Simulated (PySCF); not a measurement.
C₄H₉BGeO (SMILES CC#C[BH][GeH2][O]C)

```yaml
atoms:
  - { symbol: C, position_ang: [2.8955, 0.3570, 0.9934] }
  - { symbol: C, position_ang: [1.9082, -0.2121, 0.1120] }
  - { symbol: C, position_ang: [1.0818, -0.6984, -0.6322] }
  - { symbol: B, position_ang: [0.0423, -1.2646, -1.5237] }
  - { symbol: Ge, position_ang: [-1.7842, -0.3669, -1.6180] }
  - { symbol: O, position_ang: [-2.4327, -0.1028, 0.0312] }
  - { symbol: C, position_ang: [-1.7773, 0.6346, 1.0280] }
  - { symbol: H, position_ang: [3.4551, -0.4334, 1.4944] }
  - { symbol: H, position_ang: [3.5929, 0.9574, 0.4084] }
  - { symbol: H, position_ang: [2.4225, 0.9974, 1.7386] }
  - { symbol: H, position_ang: [0.2711, -2.2316, -2.1401] }
  - { symbol: H, position_ang: [-2.9843, -1.1183, -2.1319] }
  - { symbol: H, position_ang: [-1.8564, 0.9975, -2.3096] }
  - { symbol: H, position_ang: [-1.6918, 1.6911, 0.7561] }
  - { symbol: H, position_ang: [-0.7734, 0.2473, 1.2298] }
  - { symbol: H, position_ang: [-2.3765, 0.5548, 1.9379] }
```

Geometry: GFN2-xTB.

Level of theory: PySCF 2.14.0, CAM-B3LYP/def2-SVPD, SCF density, gas phase.

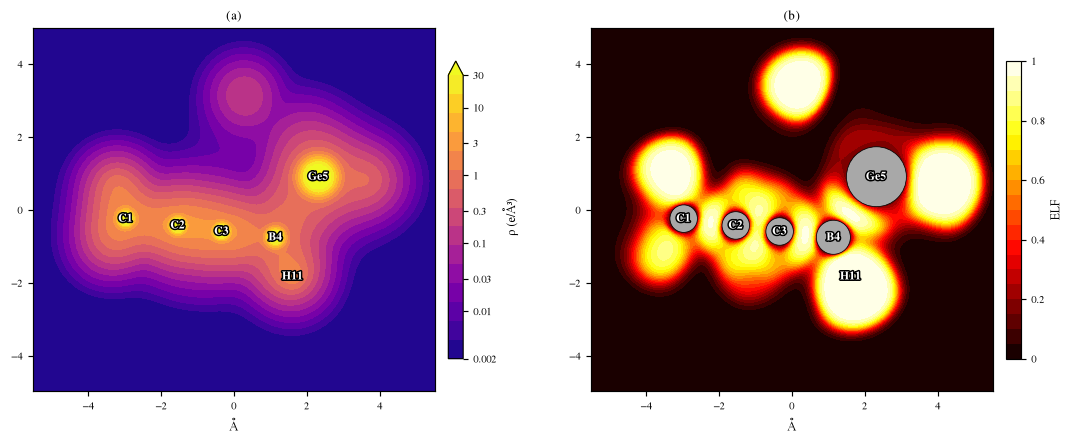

Figure 1. (a) electron density; (b) ELF on the plane of atoms C3, B4 and H11. Grey discs cover the atomic cores in the ELF map.

Interpret the plot.

Atoms in the plane: C, B, Ge and H. C–C (1.21 Å): the density is about 2.7 e/Å³ at the midpoint; the ELF peaks at about 0.85 between the atoms; a short, multiple covalent bond. C–B (1.48 Å): the density is about 1.6 e/Å³ at the midpoint; the ELF peaks at about 0.95 between the atoms (localised, covalent bonding). Ge–B (2.04 Å): the density is about 0.81 e/Å³ at the midpoint; the ELF peaks at about 0.95 between the atoms, as expected for localised, covalent bonding. B–H (1.17 Å): ρ at the midpoint is about 1.3 e/Å³; the ELF climbs to about 1 towards the hydrogen, as it does in any bond to H (a covalent bond by its length).

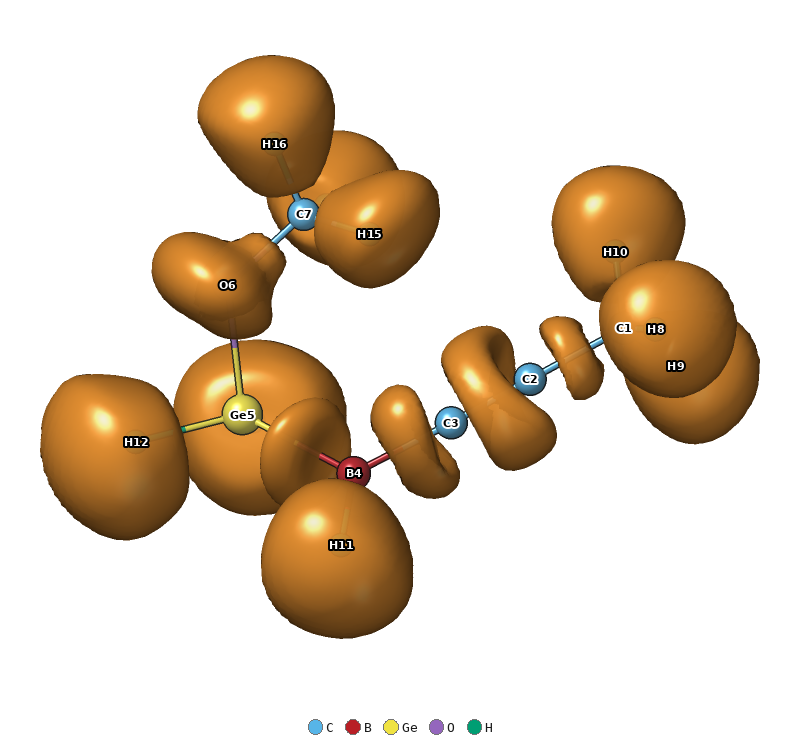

Figure 2. Isosurface of the electron localisation function at 0.75 (orange), seen at a tilt. Only the valence region is drawn (cores and ρ < 0.01 e/Å³ removed).

Identify the bonds, lone pairs and shells in this picture.

The ELF exceeds this value in one region between bonded B–C atoms (shared pairs), one region between bonded B–Ge atoms (shared pairs), two regions between bonded C–C atoms (shared pairs), nine regions around hydrogen nuclei and one region on O in which the atom's valence shell and bonds are merged. Along the contacts the grid gives the following. C–O (1.40 Å): the ELF peaks at about 0.90 between the atoms: a shared but strongly polarised pair.

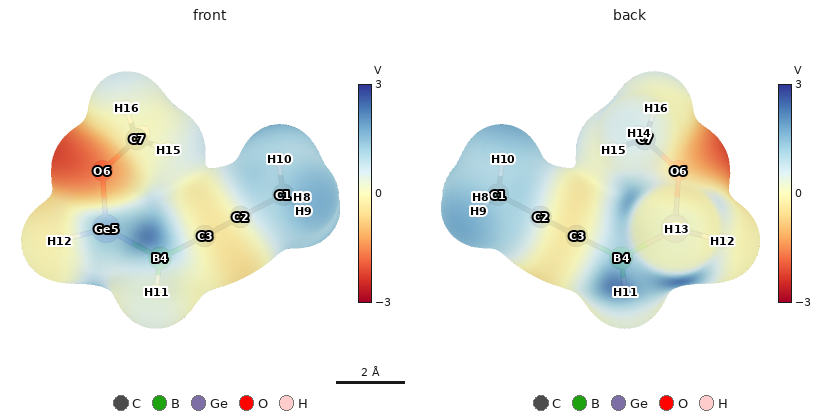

Figure 3. The molecular electrostatic potential painted on the density surface at 0.004 e/bohr³, seen from the front and from behind; red is negative and blue positive.

Which sites attract a positive test charge, and which a negative one?

A positive charge is drawn to the negative regions and a negative charge to the positive ones. The most negative region (about −2.1 V) lies over O6, the most positive (about +2.3 V) over B4 and Ge5. O6 is a likely acceptor of a hydrogen bond.

What dipole moment does the calculation give?

Its dipole moment is 3.97 D.

Time and hardware: the TDDFT CAM-B3LYP/def2-SVPD run behind this (16 atoms in its input) took 2 min on one thread of Arm Neoverse N1, with a peak memory of 1.1 GiB. The host was shared, so the time is rough.
